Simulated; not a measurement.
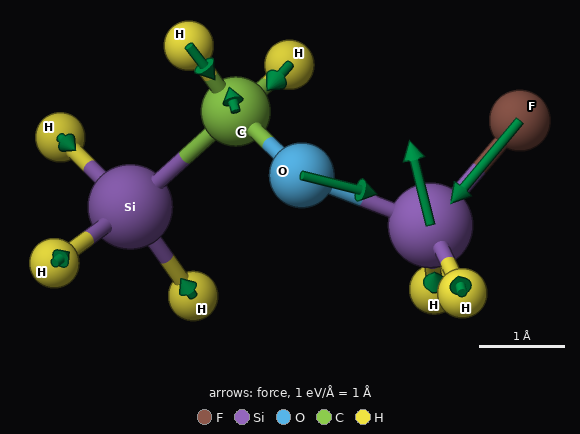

Starting geometry of CH$_{7}$FOSi$_{2}$ with the computed forces as green arrows. Style: ball-and-stick. Shown at a tilt.

The start comes from PBE-D4/def2-SVP.

Computed with RKS PBE0-D4/def2-TZVP. Settings: force threshold 0.005 eV/Å; at most 150 steps.

What follows when this structure is relaxed?

It isn't relaxed: the largest force vector, on the F atom, is 1.30 eV/Å. The final displacements have little in common with the starting forces (cosine between the two patterns 0.25). The energy falls by 10.4 kJ/mol in 30 accepted moves (32 points after the start). Largest force component: 1.2 eV/Å at the start, 0.0016 eV/Å at the end. The line search rejected the trial steps at points 11, 18 of the run, counted from 0. The largest move after the best rigid fit is that of an H atom, 1.35 Å. By element the largest moves are H 1.35 Å, F 1.28 Å, O 0.68 Å, C 0.52 Å, Si 0.30 Å. Some distances before and after: F–Si 1.639 → 1.597 Å, O–Si 1.666 → 1.626 Å, C–Si 1.915 → 1.891 Å, H–Si 1.504 → 1.485 Å. Among the angles between lasting bonds that change: O–C–H 108.0° → 110.1°. Among other motions, groups turn about C–O by about 65°.

Run time: a run of the PBE0-D4/def2-TZVP relaxation behind this (12 atoms in its input) took 2.1 min (wall time) on 4 threads of Arm Neoverse V1. Command: `dft run in.yaml --threads 4 --pin off --events-out ev --progress --plain --max-ram 10444MiB`. The host was shared, and the program was a development build.
